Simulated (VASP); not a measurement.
```
Rh
1.0
     2.69017    0.00000    0.00000
    -1.34509    2.32976    0.00000
     0.00000    0.00000   13.18487
Rh
6
Direct
  0.00000 0.00000 0.00000
  0.33333 0.66667 0.16667
  0.66667 0.33333 0.33333
  0.00000 0.00000 0.50000
  0.33333 0.66667 0.66667
  0.66667 0.33333 0.83333
```

These are results of Kohn-Sham DFT of a periodic cell, r2SCAN, VASP PAW PBE potentials, recommended (VASP), not measurements.

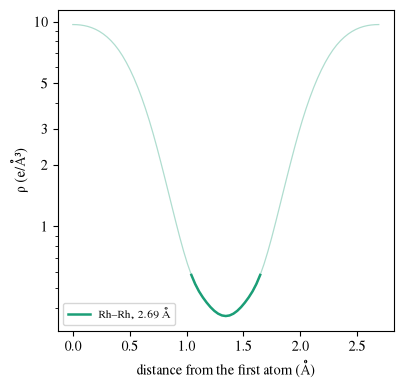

Rh (distorted or defective cell). Valence charge density (pseudo) along straight lines between neighbouring atoms. Thin, pale parts lie inside the atomic spheres.

In a PAW calculation such maps are meaningful between the atoms, not at the nuclei.

What can be read from the curves?

Rh–Rh (2.69 Å): the density is about 0.36 e/Å³ at the midpoint.

The r2SCAN single point behind this (6 atoms in its input) took 37 min (wall time) on 2 MPI ranks of Intel Xeon 6975P-C (Granite Rapids). Launch command: `mpirun -np 2 vasp_std > vasp.out`. The host was shared with other jobs, which can slow a run.
